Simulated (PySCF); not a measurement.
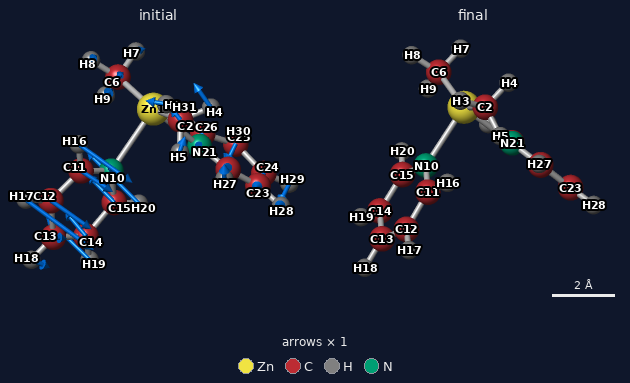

The structure of C12H16N2Zn before (left) and after (right) a relaxation, at one scale. The blue arrows give the displacements, at their true length.

Style: ball-and-stick. Shown at a tilt.

The start comes from GFN2-xTB. Its atoms were then displaced at random by about 0.03 Å.

All numbers below come from PBE0-D3(BJ)/def2-SVP geometry optimisation, gas phase (PySCF). 

Question: Describe what moved and what it gained.

Answer: The atom that moves furthest after the best rigid fit is an H atom (2.76 Å). By element the largest moves are H 2.76 Å, C 1.61 Å, N 0.26 Å, Zn 0.17 Å. Near-neighbour distances that change, for instance: N–Zn 2.422 → 2.261 Å, N–Zn 2.397 → 2.262 Å, C–C 1.489 → 1.393 Å, C–H 1.027 → 1.108 Å. Bond angles that change, for instance: C–Zn–C 154.1° → 144.2°, H–C–H 112.9° → 105.7°, C–Zn–N 96.6° → 103.8°. Among other motions, torsion angles change about N–Zn by about 75°, C–Zn by about 30°. After 26 geometry steps the energy has fallen by 141.4 kJ/mol.

Time and hardware: the PBE0-D3(BJ)/def2-SVP geometry optimisation behind this (31 atoms in its input) took 14 min of wall time on 2 threads of Intel Xeon 6975P-C, with a peak memory of 2.9 GiB. The host was shared with other jobs, which can slow a run.
